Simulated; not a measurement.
**Pb3Au: one candidate structure**

Aim: relax Pb3Au from this start, Li3N type (P6/mmm, No. 191), and see where it ends.

Method: DFT PBE, scalar-relativistic, plane waves, PAW.

**1. Starting point**

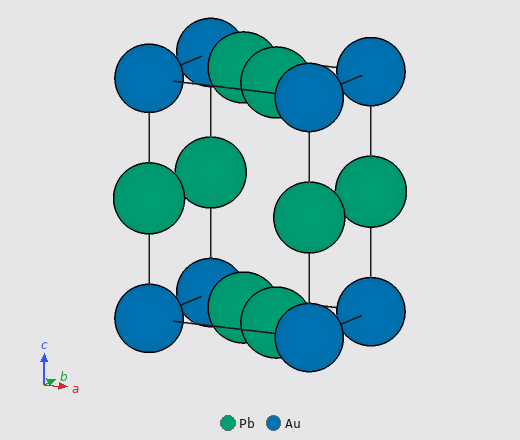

Start, viewed slightly off an axis; lead teal, gold blue. Atoms on the faces are drawn again on the opposite ones.

As a file:

```
Pb Au
1.0
     4.98080    0.00000    0.00000
    -2.49040    4.31350    0.00000
     0.00000    0.00000    5.25672
Pb Au
3 1
Direct
  0.00000 0.00000 0.50000
  0.33333 0.66667 0.00000
  0.66667 0.33333 0.00000
  0.00000 0.00000 0.00000
```

This is candidate A: Li3N type (P6/mmm, No. 191).

**2. A first look at the start (candidate A)**

Contents of input.yaml:

```yaml
crystal:
  lattice:
    - [4.9807991854, 0.0, 0.0]
    - [-2.4903995927, 4.3134986258, 0.0]
    - [0.0, 0.0, 5.2567166773]
  atoms:
    - { symbol: Pb, position: [0.0, 0.0, 0.5] }
    - { symbol: Pb, position: [0.3333333333, 0.6666666667, 0.0] }
    - { symbol: Pb, position: [0.6666666667, 0.3333333333, 0.0] }
    - { symbol: Au, position: [0.0, 0.0, 0.0] }
basis:
  ecutwfc: 420
kpoints:
  mp_grid: { grid: [6, 6, 4] }
hamiltonian:
  xc: pbe
scf:
  occupations: { method: gaussian, width: 0.1 }
  lower_state_search: "off"
output:
  forces: true
  stress: true
  eigenvalues: true
```

Command:

```
dft run input.yaml --threads 1 --pin off --max-ram 2560MiB --backend cpu --events-out ev --progress --plain --runs-dir out
```

Standard output, shortened:

```text
[...]
SCF converged after 6 iterations
Free energy (F): -48865.908605 eV
[...]
E sigma→0 (E₀):  -48865.903878 eV
Entropy (-TS):   -0.009454 eV (-2.364 meV/atom)
Fermi energy:    11.957156 eV
[...]
--- Forces (eV/Å), atoms counted from 1 ---
  atom   1  Pb    -0.00000000     0.00000000     0.00000000
  atom   2  Pb    -0.00000000     0.00000000     0.00000000
  atom   3  Pb    -0.00000000     0.00000000     0.00000000
  atom   4  Au     0.00000000    -0.00000000     0.00000000
[...]
--- Stress (GPa, compression-positive) ---
       21.568894       0.000000       0.000000
        0.000000      21.568894       0.000000
        0.000000       0.000000      12.346068
  P = ⅓ Tr σ = 18.4946 GPa (184.946 kbar)
--- Band table (eV; the first three rows and the last of 21) ---
[...]
```

It took 4.4 s on 1 thread of Arm Neoverse V2, shared host; peak memory 0.39 GiB.

The probe gives pressure 18.5 GPa, largest force 0.00 eV/Å, gap on this mesh none (metal). With stress or forces this large, a rough relaxation on a coarse mesh goes ahead of the careful one.

**3. A loose first relaxation (candidate A)**

Edit input.yaml of step 2 so:

```diff
@@ -23 +23,6 @@
   eigenvalues: true
+relax:
+  adjacent_minimum: "off"
+  f_tol: 0.04
+  max_steps: 70
+  cell: { stress_tol: 0.4 }
```

Command:

```
dft run input.yaml --threads 1 --pin off --max-ram 2560MiB --backend cpu --events-out ev --progress --plain --runs-dir out
```

Standard output:

```text
Warning: RAYON_NUM_THREADS=1 ignored (pool sized by the plan → 1); use --threads N
Engine: dft, aarch64-unknown-linux-gnu
Pseudopotentials: kind: paw
Pseudopotential: Pb, paw, valence charge 14, recommended cutoff 420 eV (normal), Pb.paw
Pseudopotential: Au, paw, valence charge 19, recommended cutoff 420 eV (normal), Au.paw
Functional definition: PBE
  parameter kappa = 0.804
  parameter beta = 0.06672455060314922
  exchange = pbe_x(kappa = kappa, mu = beta*pi^2/3)
  correlation = pbe_c(beta = beta)
Crystal: 4 atoms, lattice volume = 112.939 Å³
Basis set: ecut = 420 eV, 2183 PW (Γ), exchange–correlation on 72×72×72 points (8 copies of the dense FFT grid, shifted against one another)
Bands: 37, of which v1, the nominal top of the filled ones, is band 31 counted from 1 (30 counted from 0)
Symmetry: 24 space group operations
Space group: P6/mmm (ITA 191), of the structure as read, at distance tolerance 4.8e-5 Å
k-points: 21 of 144
Non-local potential: Pb, projectors of the file, l = 0: 2, l = 1: 2, l = 2: 2, l = 3: 2
Non-local potential: Au, projectors of the file, l = 0: 3, l = 1: 2, l = 2: 2, l = 3: 1
PAW form: soft (Blöchl's): semilocal exchange-correlation on the pseudo side does not see the compensation charge
PAW one-centre angular grid: Pb, 590 points (default); XC on 64 Gauss nodes
PAW one-centre angular grid: Au, 590 points (default); XC on 64 Gauss nodes
Initial density: superposition of atomic densities (neutral atoms: chi_scale 0, normalization atom), corrected by the library's trained network
Initial wavefunctions: pseudopotential atomic-orbital guess
Functional: x = pbe(κ = 0.804, μ = 0.2195149727645171), c = pbe(β = 0.06672455060314922)
SCF iter   1: F=—  HF=-48865.910967 eV  |F-HF|=—  |Δ(HF+E_count)|=         —  Δρ=3.79e-3  dr2=1.57e-2  ethr=1.77e-3  ⟨swp⟩=8.5  Hψ=3726  notcnv=0
preconditioner: auto → LDOS  [insulator: Δε(μ)=0.151 eV  Ē_g=15.317 eV  σ=0.100 eV  W_gap=0.60  n_scr=22 (ndim 8)  ℏωp=25.4 eV  f_vac=0.025  D(μ)=1.80/eV (n_scr^D=8)  ε∞_Penn≈3.8  β→1.0]
SCF iter   2: F=—  HF=-48865.909336 eV  |F-HF|=—  |Δ(HF+E_count)|=   1.63e-3  Δρ=1.60e-3  dr2=3.16e-3  ethr=2.57e-5  ⟨swp⟩=2.6  Hψ=1556  notcnv=0
SCF iter   3: F=—  HF=-48865.908791 eV  |F-HF|=—  |Δ(HF+E_count)|=   5.45e-4  Δρ=7.94e-4  dr2=6.93e-4  ethr=5.17e-6  ⟨swp⟩=2.0  Hψ=1382  notcnv=0
SCF iter   4: F=—  HF=-48865.908624 eV  |F-HF|=—  |Δ(HF+E_count)|=   1.67e-4  Δρ=1.98e-4  dr2=4.73e-5  ethr=1.14e-6  ⟨swp⟩=2.0  Hψ=1328  notcnv=0
SCF iter   5: F=—  HF=-48865.908606 eV  |F-HF|=—  |Δ(HF+E_count)|=   1.78e-5  Δρ=4.99e-5  dr2=3.05e-6  ethr=7.76e-8  ⟨swp⟩=2.3  Hψ=1247  notcnv=0
SCF iter   6: F=-48865.908605 eV  HF=-48865.908606 eV  |F-HF|=4.04e-8  |Δ(HF+E_count)|=   5.41e-7  Δρ=8.50e-6  dr2=9.34e-8  ethr=1.64e-10  ⟨swp⟩=9.2  Hψ=4640  notcnv=0
SCF 1 converged in 6 iterations: F = -48865.908605 eV  dr2 = 9.34e-8
relax step   1: F+E_penalty+E_count = -48865.90860550 eV  Δ(F+E_penalty+E_count) = +0.000e0 eV  max|allowed force component| = 1.388e-16 eV/Å  Δτ_max = 0.0000 Å  P = +18.495 GPa  Ω = 112.939 Å³  (6 SCF iters, dr2 threshold 1.00e-7 eV, accepted)
Crystal: 4 atoms, lattice volume = 127.646 Å³
Basis set: ecut = 420 eV, 2509 PW (Γ), exchange–correlation on 72×72×72 points (8 copies of the dense FFT grid, shifted against one another)
Initial density: handed on by an earlier stage of this run
Initial wavefunctions: those handed on with the density
iter 1 solved again at ethr=3.14e-4 eV; its pass at ethr=3.10e-3 eV (dr2=1.91e-1 eV) is discarded
SCF iter   1: F=—  HF=-48867.128514 eV  |F-HF|=—  |Δ(HF+E_count)|=         —  Δρ=7.94e-3  dr2=1.90e-1  ethr=3.14e-4  ⟨swp⟩=1.0  Hψ=4720  notcnv=0
preconditioner: auto → LDOS  [metal: Δε(μ)=0.043 eV  Ē_g=14.785 eV  σ=0.100 eV  W_gap=0.23  n_scr=28 (ndim 8)  ℏωp=23.9 eV  f_vac=0.046  D(μ)=3.99/eV (n_scr^D=22)  β→1.0]
SCF iter   2: F=—  HF=-48867.089611 eV  |F-HF|=—  |Δ(HF+E_count)|=   3.89e-2  Δρ=2.19e-3  dr2=1.08e-2  ethr=3.12e-4  ⟨swp⟩=2.0  Hψ=1070  notcnv=0
SCF iter   3: F=—  HF=-48867.087710 eV  |F-HF|=—  |Δ(HF+E_count)|=   1.90e-3  Δρ=1.95e-3  dr2=4.93e-3  ethr=1.77e-5  ⟨swp⟩=2.0  Hψ=1584  notcnv=0
SCF iter   4: F=—  HF=-48867.086391 eV  |F-HF|=—  |Δ(HF+E_count)|=   1.32e-3  Δρ=1.78e-4  dr2=6.17e-5  ethr=8.08e-6  ⟨swp⟩=2.0  Hψ=1363  notcnv=0
SCF iter   5: F=—  HF=-48867.086351 eV  |F-HF|=—  |Δ(HF+E_count)|=   4.05e-5  Δρ=3.38e-5  dr2=1.54e-6  ethr=1.01e-7  ⟨swp⟩=2.4  Hψ=1303  notcnv=0
SCF iter   6: F=-48867.086352 eV  HF=-48867.086352 eV  |F-HF|=1.89e-8  |Δ(HF+E_count)|=   8.39e-7  Δρ=9.62e-6  dr2=1.10e-7  ethr=6.56e-10  ⟨swp⟩=9.8  Hψ=3752  notcnv=0
SCF 2 converged in 6 iterations: F = -48867.086352 eV  dr2 = 1.10e-7
relax step   2: F+E_penalty+E_count = -48867.08635171 eV  Δ(F+E_penalty+E_count) = -1.178e0 eV  max|allowed force component| = 1.480e-16 eV/Å  Δτ_max = 0.0000 Å  P = +7.131 GPa  Ω = 127.646 Å³  energy of the carried Pulay correction = -2.662e-3 eV  (6 SCF iters, dr2 threshold 4.00e-7 eV, accepted)
Crystal: 4 atoms, lattice volume = 138.914 Å³
Basis set: ecut = 420 eV, 2689 PW (Γ), exchange–correlation on 72×72×72 points (8 copies of the dense FFT grid, shifted against one another)
iter 1 solved again at ethr=1.73e-4 eV; its pass at ethr=3.10e-3 eV (dr2=1.05e-1 eV) is discarded
SCF iter   1: F=—  HF=-48867.446776 eV  |F-HF|=—  |Δ(HF+E_count)|=         —  Δρ=5.65e-3  dr2=1.04e-1  ethr=1.73e-4  ⟨swp⟩=1.0  Hψ=4609  notcnv=0
preconditioner: auto → LDOS  [metal: Δε(μ)=0.056 eV  Ē_g=14.427 eV  σ=0.100 eV  W_gap=0.31  n_scr=28 (ndim 8)  ℏωp=22.9 eV  f_vac=0.073  D(μ)=3.07/eV (n_scr^D=20)  β→1.0]
SCF iter   2: F=—  HF=-48867.424459 eV  |F-HF|=—  |Δ(HF+E_count)|=   2.23e-2  Δρ=1.52e-3  dr2=3.00e-3  ethr=1.71e-4  ⟨swp⟩=2.0  Hψ=1038  notcnv=0
SCF iter   3: F=—  HF=-48867.423868 eV  |F-HF|=—  |Δ(HF+E_count)|=   5.91e-4  Δρ=1.06e-3  dr2=1.53e-3  ethr=4.92e-6  ⟨swp⟩=2.0  Hψ=1586  notcnv=0
SCF iter   4: F=—  HF=-48867.423475 eV  |F-HF|=—  |Δ(HF+E_count)|=   3.93e-4  Δρ=8.89e-5  dr2=1.69e-5  ethr=2.51e-6  ⟨swp⟩=2.0  Hψ=1373  notcnv=0
SCF iter   5: F=—  HF=-48867.423445 eV  |F-HF|=—  |Δ(HF+E_count)|=   2.97e-5  Δρ=1.84e-5  dr2=7.21e-7  ethr=2.77e-8  ⟨swp⟩=2.0  Hψ=958  notcnv=0
SCF iter   6: F=-48867.423445 eV  HF=-48867.423445 eV  |F-HF|=5.53e-10  |Δ(HF+E_count)|=   3.17e-7  Δρ=5.69e-6  dr2=5.11e-8  ethr=6.56e-10  ⟨swp⟩=8.9  Hψ=3384  notcnv=0
SCF 3 converged in 6 iterations: F = -48867.423445 eV  dr2 = 5.11e-8
relax step   3: F+E_penalty+E_count = -48867.42344525 eV  Δ(F+E_penalty+E_count) = -3.371e-1 eV  max|allowed force component| = 2.961e-16 eV/Å  Δτ_max = 0.0000 Å  P = +2.239 GPa  Ω = 138.914 Å³  energy of the carried Pulay correction = -4.489e-3 eV  (6 SCF iters, dr2 threshold 4.00e-7 eV, accepted)
Crystal: 4 atoms, lattice volume = 144.815 Å³
Basis set: ecut = 420 eV, 2785 PW (Γ), exchange–correlation on 72×72×72 points (8 copies of the dense FFT grid, shifted against one another)
iter 1 solved again at ethr=3.38e-5 eV; its pass at ethr=3.10e-3 eV (dr2=2.06e-2 eV) is discarded
SCF iter   1: F=—  HF=-48867.481920 eV  |F-HF|=—  |Δ(HF+E_count)|=         —  Δρ=2.60e-3  dr2=2.09e-2  ethr=3.38e-5  ⟨swp⟩=2.0  Hψ=4018  notcnv=0
preconditioner: auto → LDOS  [metal: Δε(μ)=0.056 eV  Ē_g=14.252 eV  σ=0.100 eV  W_gap=0.30  n_scr=28 (ndim 8)  ℏωp=22.5 eV  f_vac=0.083  D(μ)=2.64/eV (n_scr^D=20)  β→1.0]
SCF iter   2: F=—  HF=-48867.477585 eV  |F-HF|=—  |Δ(HF+E_count)|=   4.33e-3  Δρ=9.03e-4  dr2=1.01e-3  ethr=3.38e-5  ⟨swp⟩=2.0  Hψ=950  notcnv=0
SCF iter   3: F=—  HF=-48867.477370 eV  |F-HF|=—  |Δ(HF+E_count)|=   2.16e-4  Δρ=4.57e-4  dr2=3.00e-4  ethr=1.66e-6  ⟨swp⟩=2.0  Hψ=1420  notcnv=0
SCF iter   4: F=—  HF=-48867.477298 eV  |F-HF|=—  |Δ(HF+E_count)|=   7.20e-5  Δρ=1.52e-4  dr2=3.68e-5  ethr=4.91e-7  ⟨swp⟩=2.0  Hψ=894  notcnv=0
SCF iter   5: F=—  HF=-48867.477289 eV  |F-HF|=—  |Δ(HF+E_count)|=   8.20e-6  Δρ=3.42e-5  dr2=1.71e-6  ethr=6.04e-8  ⟨swp⟩=2.0  Hψ=912  notcnv=0
SCF iter   6: F=-48867.477289 eV  HF=-48867.477289 eV  |F-HF|=1.26e-8  |Δ(HF+E_count)|=   3.49e-7  Δρ=4.70e-6  dr2=2.71e-8  ethr=6.56e-10  ⟨swp⟩=7.1  Hψ=3554  notcnv=0
the search or the solves at the SCF's close seem to have found levels that the self-consistency loop had missed (the run counts 1). By its estimate they hold under 1e-12 electrons; where the run keeps them, the occupations were computed again with them
SCF 4 converged in 6 iterations: F = -48867.477289 eV  dr2 = 2.71e-8
relax step   4: F+E_penalty+E_count = -48867.47728906 eV  Δ(F+E_penalty+E_count) = -5.384e-2 eV  max|allowed force component| = 7.401e-17 eV/Å  Δτ_max = 0.0000 Å  P = +0.372 GPa  Ω = 144.815 Å³  energy of the carried Pulay correction = -5.379e-3 eV  (6 SCF iters, dr2 threshold 4.00e-7 eV, accepted)
Crystal: 4 atoms, lattice volume = 146.038 Å³
Basis set: ecut = 420 eV, 2851 PW (Γ), exchange–correlation on 72×72×72 points (8 copies of the dense FFT grid, shifted against one another)
iter 1 solved again at ethr=1.71e-6 eV; its pass at ethr=3.10e-3 eV (dr2=1.04e-3 eV) is discarded
SCF iter   1: F=—  HF=-48867.480664 eV  |F-HF|=—  |Δ(HF+E_count)|=         —  Δρ=6.60e-4  dr2=1.05e-3  ethr=1.71e-6  ⟨swp⟩=2.9  Hψ=4432  notcnv=0
preconditioner: auto → LDOS  [metal: Δε(μ)=0.048 eV  Ē_g=14.208 eV  σ=0.100 eV  W_gap=0.26  n_scr=28 (ndim 8)  ℏωp=22.4 eV  f_vac=0.083  D(μ)=2.55/eV (n_scr^D=20)  β→1.0]
SCF iter   2: F=—  HF=-48867.480455 eV  |F-HF|=—  |Δ(HF+E_count)|=   2.08e-4  Δρ=2.05e-4  dr2=5.23e-5  ethr=1.71e-6  ⟨swp⟩=2.0  Hψ=955  notcnv=0
SCF iter   3: F=—  HF=-48867.480445 eV  |F-HF|=—  |Δ(HF+E_count)|=   1.00e-5  Δρ=1.16e-4  dr2=1.86e-5  ethr=8.58e-8  ⟨swp⟩=2.0  Hψ=1420  notcnv=0
SCF iter   4: F=—  HF=-48867.480441 eV  |F-HF|=—  |Δ(HF+E_count)|=   4.42e-6  Δρ=4.27e-5  dr2=2.67e-6  ethr=3.05e-8  ⟨swp⟩=2.0  Hψ=888  notcnv=0
SCF iter   5: F=-48867.480440 eV  HF=-48867.480440 eV  |F-HF|=1.24e-7  |Δ(HF+E_count)|=   6.11e-7  Δρ=1.04e-5  dr2=1.57e-7  ethr=6.56e-10  ⟨swp⟩=7.0  Hψ=3251  notcnv=0
the search or the solves at the SCF's close seem to have found levels that the self-consistency loop had missed (the run counts 1). By its estimate they hold under 1e-12 electrons; where the run keeps them, the occupations were computed again with them
SCF 5 converged in 5 iterations: F = -48867.480440 eV  dr2 = 1.57e-7
relax step   5: F+E_penalty+E_count = -48867.48044021 eV  Δ(F+E_penalty+E_count) = -3.151e-3 eV  max|allowed force component| = 2.591e-16 eV/Å  Δτ_max = 0.0000 Å  P = +0.010 GPa  Ω = 146.038 Å³  energy of the carried Pulay correction = -5.549e-3 eV  (5 SCF iters, dr2 threshold 4.00e-7 eV, accepted)
Basis set: ecut = 420 eV, 2851 PW (Γ), exchange–correlation on 80×80×80 points (8 copies of the dense FFT grid, shifted against one another)
Initial wavefunctions: pseudopotential atomic-orbital guess (no wavefunctions were taken with the density)
iter 1 solved again at ethr=4.53e-7 eV; its pass at ethr=3.10e-3 eV (dr2=2.76e-4 eV) is discarded
SCF iter   1: F=—  HF=-48867.454316 eV  |F-HF|=—  |Δ(HF+E_count)|=         —  Δρ=1.54e-3  dr2=2.37e-4  ethr=4.53e-7  ⟨swp⟩=3.2  Hψ=5254  notcnv=0
preconditioner: auto → LDOS  [metal: Δε(μ)=0.038 eV  Ē_g=14.209 eV  σ=0.100 eV  W_gap=0.21  n_scr=28 (ndim 8)  ℏωp=22.4 eV  f_vac=0.088  D(μ)=2.55/eV (n_scr^D=20)  β→1.0]
SCF iter   2: F=—  HF=-48867.490207 eV  |F-HF|=—  |Δ(HF+E_count)|=   3.59e-2  Δρ=1.39e-4  dr2=7.91e-5  ethr=3.88e-7  ⟨swp⟩=2.6  Hψ=1046  notcnv=0
SCF iter   3: F=—  HF=-48867.490176 eV  |F-HF|=—  |Δ(HF+E_count)|=   3.09e-5  Δρ=6.03e-5  dr2=1.05e-5  ethr=1.30e-7  ⟨swp⟩=2.0  Hψ=1168  notcnv=0
SCF iter   4: F=—  HF=-48867.490221 eV  |F-HF|=—  |Δ(HF+E_count)|=   4.47e-5  Δρ=4.31e-5  dr2=3.80e-6  ethr=1.72e-8  ⟨swp⟩=2.0  Hψ=1406  notcnv=0
SCF iter   5: F=—  HF=-48867.490211 eV  |F-HF|=—  |Δ(HF+E_count)|=   1.03e-5  Δρ=5.97e-6  dr2=1.09e-7  ethr=6.24e-9  ⟨swp⟩=2.0  Hψ=1397  notcnv=0
SCF iter   6: F=—  HF=-48867.490211 eV  |F-HF|=—  |Δ(HF+E_count)|=   1.03e-7  Δρ=1.50e-6  dr2=3.64e-9  ethr=1.79e-10  ⟨swp⟩=2.0  Hψ=1022  notcnv=0
SCF iter   7: F=-48867.490211 eV  HF=-48867.490211 eV  |F-HF|=1.24e-10  |Δ(HF+E_count)|=   1.08e-9  Δρ=3.72e-7  dr2=2.43e-10  ethr=4.20e-12  ⟨swp⟩=5.6  Hψ=2905  notcnv=0
SCF 6 converged in 7 iterations: F = -48867.490211 eV  dr2 = 2.43e-10
relax step   6: F+E_penalty+E_count = -48867.49021086 eV  Δ(F+E_penalty+E_count) = -9.771e-3 eV  max|allowed force component| = 2.961e-16 eV/Å  Δτ_max = 0.0000 Å  P = +0.136 GPa  Ω = 146.038 Å³  stress off target by 1.53e-1 GPa  SCF on the basis re-selected at this cell (its energy is not comparable with the rows above)  (7 SCF iters)
basis re-selected at this cell: Δ(F+E_penalty+E_count) = -9.771e-3 eV, ΔP = +0.126 GPa vs the last step (what re-selecting the basis moved, of the pressure what is left beyond the Pulay correction that the steps carried, after the strain that the cell walked since its last selection, with what the two solves' SCF thresholds leave and, on support functions, any second-order correction that the steps lacked; it is no measure of the basis error at this ecutwfc). The dense FFT grid was sized anew with the basis: this SCF ran on 40×40×40 points, the steps before it on 36×36×36, so part of this shift can come from that change (see relax.cell in the input reference). This SCF's stress stands 1.53e-1 GPa from its target on what of the cell is left free (relax.cell.stress_tol is 4.00e-1 GPa) and its largest allowed force component is 2.96e-16 eV/Å (relax.f_tol is 4.00e-2 eV/Å): within both
SCF converged after 7 iterations
Free energy (F): -48867.490211 eV
Harris-Foulkes:  -48867.490211 eV  (|F-HF|=1.24e-10)
Internal energy: -48867.477373 eV  (E = F + TS)
E sigma→0 (E₀):  -48867.483792 eV
Entropy (-TS):   -0.012838 eV (-3.210 meV/atom)
Fermi energy:    8.273795 eV
--- Per-component energies (eV) ---
  E_band       = -668.368515
  E_kinetic    = 1468.558787
  E_local      = -7466.405423  (includes V_loc(G=0)·N_el)
  E_nonlocal   = 1121.773515
  E_hartree    = 3121.385774
  E_xc         = -888.164683
  E_vxc        = -669.599925  (∫ρ·V_xc dr)
  E_paw        = -40922.965104  (= ΣΔE_a)
  E_vpaw       = -1365.468788  (= ΣTr[D̂ρ^β])
  E_aug_tail   = 0.001505  (compensation charges beyond the density's cutoff)
  E_ewald      = -5301.661744
  E_smearing   = -0.012838  (= −TS)
  E_closure    = -0.000000  (closes the sum)
  Σ components = -48867.490211   (vs F -48867.490211, Δ=0.00e0)
--- Forces (eV/Å), atoms counted from 1 ---
  atom   1  Pb     0.00000000     0.00000000     0.00000000
  atom   2  Pb     0.00000000     0.00000000    -0.00000000
  atom   3  Pb     0.00000000    -0.00000000     0.00000000
  atom   4  Au    -0.00000000    -0.00000000    -0.00000000
  max |Σ_I F_I| component: 3.70e-17 eV/Å
--- Stress (GPa, compression-positive) ---
        0.152583       0.000000      -0.000000
        0.000000       0.152583      -0.000000
       -0.000000      -0.000000       0.103498
  P = ⅓ Tr σ = 0.1362 GPa (1.362 kbar)
--- Band table (eV; the first three rows and the last of 21) ---
  k-point 0: bands = ["-97.3707", "-48.8945", "-48.7696", "-48.7696", "-8.9665", "-8.9196", "-8.9146", "-8.9146", "-8.8553", "-8.8553", "-8.8352", "-8.8352", "-8.8298", "-8.8298", "-8.6916", "-8.6916", "-8.6823", "-8.6823", "-8.6807", "-2.3462", "-0.3016", "2.2315", "3.5772", "3.5772", "4.0914", "4.0914", "5.0741", "5.9192", "7.6363", "7.6363", "8.2236", "8.2236", "8.2400", "10.0758", "11.3227", "11.3910", "11.3910"]
  k-point 1: bands = ["-97.3707", "-48.8948", "-48.7696", "-48.7696", "-8.9391", "-8.9185", "-8.9185", "-8.9119", "-8.8518", "-8.8518", "-8.8352", "-8.8352", "-8.8261", "-8.8261", "-8.6958", "-8.6958", "-8.6798", "-8.6785", "-8.6785", "-2.1950", "-0.2898", "2.2541", "3.5803", "3.5803", "3.8105", "3.9761", "3.9761", "6.2349", "7.8956", "8.0911", "8.0911", "8.2811", "8.2811", "10.6540", "10.6540", "10.8022", "10.9104"]
  k-point 2: bands = ["-97.3707", "-48.8950", "-48.7696", "-48.7696", "-8.9274", "-8.9220", "-8.9220", "-8.8883", "-8.8482", "-8.8482", "-8.8352", "-8.8352", "-8.8226", "-8.8226", "-8.6988", "-8.6988", "-8.6790", "-8.6760", "-8.6760", "-2.0180", "-0.2737", "2.2772", "2.9576", "3.5834", "3.5834", "3.8717", "3.8717", "6.4649", "7.2053", "8.3428", "8.3428", "8.9289", "8.9289", "9.6060", "9.6060", "10.4068", "13.2093"]
  k-point 20: bands = ["-97.3707", "-48.8950", "-48.7696", "-48.7696", "-8.9918", "-8.9139", "-8.9139", "-8.9054", "-8.9054", "-8.8893", "-8.8480", "-8.8430", "-8.8430", "-8.7658", "-8.7658", "-8.6801", "-8.6543", "-8.6543", "-8.5139", "-0.3234", "-0.3234", "-0.0752", "2.6536", "3.3229", "3.7393", "3.7393", "4.2094", "4.2094", "7.1936", "7.1936", "9.5789", "9.5789", "9.7264", "11.0335", "11.0335", "13.5455", "14.6118"]
--- Relaxed structure (5 steps of the walk, 5 accepted, 1 SCFs on fresh bases) ---
  F+E_penalty+E_count = -48867.49021086 eV   max|allowed force component| = 2.961e-16 eV/Å   (the final SCF, on the basis selected at the relaxed cell)
  cell:  # Å, volume = 146.0384 Å³
    - [5.529150860352722, -1.323022316952028e-34, 0.0]
    - [-2.764575430176361, 4.788385106422043, 0.0]
    - [0.0, 0.0, 5.515938477010138]
  atoms:
    - { symbol: Pb, position: [-5.589760964000988e-36, -2.406855086142745e-35, 0.5] }
    - { symbol: Pb, position: [0.3333333333333333, 0.6666666666666667, 0.0] }
    - { symbol: Pb, position: [0.6666666666666666, 0.3333333333333333, 0.0] }
    - { symbol: Au, position: [5.537198282434076e-35, 1.4941105244895798e-34, 0.0] }
```

It took 30 s on 1 thread of Arm Neoverse V2, shared host; peak memory 0.43 GiB.

The steps of the relaxation:

```
step  E - E(step 1) (eV/cell)  largest force component (eV/Å)  pressure (GPa)  volume (Å³)
   1                   0.0000                          0.0000           18.49       112.94
   2                  -1.1777                          0.0000            7.13       127.65
   3                  -1.5148                          0.0000            2.24       138.91
   4                  -1.5687                          0.0000            0.37       144.82
   5                  -1.5718                          0.0000            0.01       146.04
   6                  -1.5816                          0.0000            0.14       146.04
```

Step 1 is the start. Step 6 repeats the geometry before it on a plane-wave basis chosen anew for that cell, so its energy need not be comparable with the rows above.

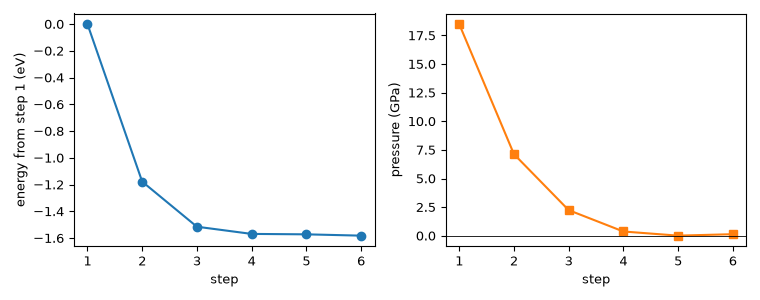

Energy and pressure along the relaxation.

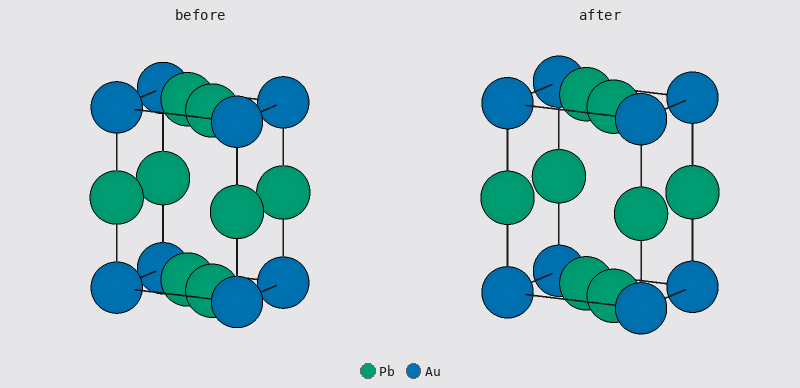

The structure before (left) and after (right) the relaxation, drawn at the same scale.

|  | before | after | change |
| --- | --- | --- | --- |
| a (Å) | 4.981 | 5.529 | +11.0 % |
| b (Å) | 4.981 | 5.529 | +11.0 % |
| c (Å) | 5.257 | 5.516 | +4.9 % |
| volume (Å³/atom) | 28.23 | 36.51 | +29.3 % |
| shortest distance (Å) | 2.628 | 2.758 | +4.9 % |
| space group (0.01 Å) | P6/mmm | P6/mmm | same |

The run keeps the 24 symmetry operations of the start, so it could not have lowered the symmetry.

(Part 1 of 2 ends here.)
